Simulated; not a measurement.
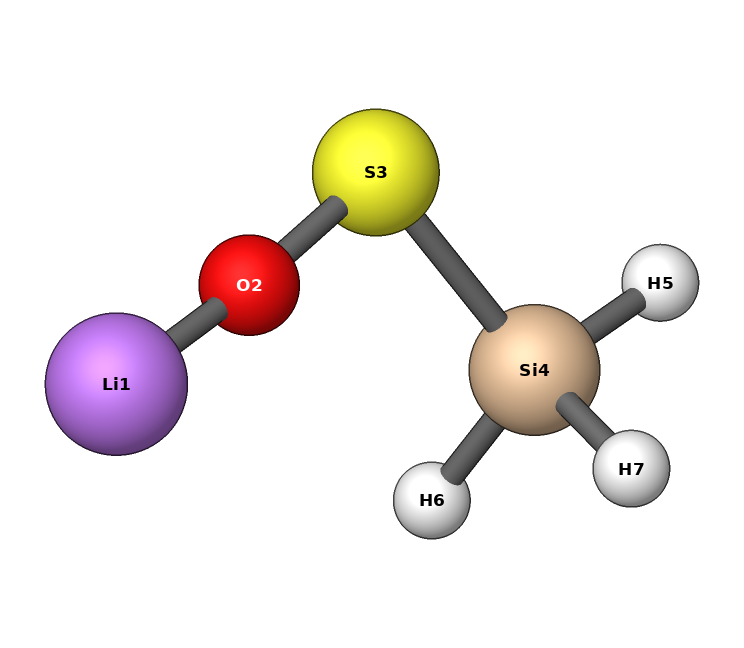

The questions are on Mulliken charges. The computed structure is the end point of a PBE0-D4/def2-TZVP optimisation. No frequency run is at hand to confirm it as a minimum. Method: RKS PBE0-D4/def2-TZVP.

List the Mulliken charges.

```json
{"atom": "Li1", "value (e)": "0.78"}
{"atom": "O2", "value (e)": "−0.78"}
{"atom": "S3", "value (e)": "−0.05"}
{"atom": "Si4", "value (e)": "0.18"}
{"atom": "H5", "value (e)": "−0.03"}
{"atom": "H6", "value (e)": "−0.05"}
{"atom": "H7", "value (e)": "−0.05"}
```

Mulliken values depend strongly on the basis set and can even reverse the polarity of a bond.

The PBE0-D4/def2-TZVP relaxation behind this (7 atoms in its input) took 9.5 s (wall time) on 2 threads of AMD EPYC 9R45. The host was shared, so the time is rough. The program was a development build.
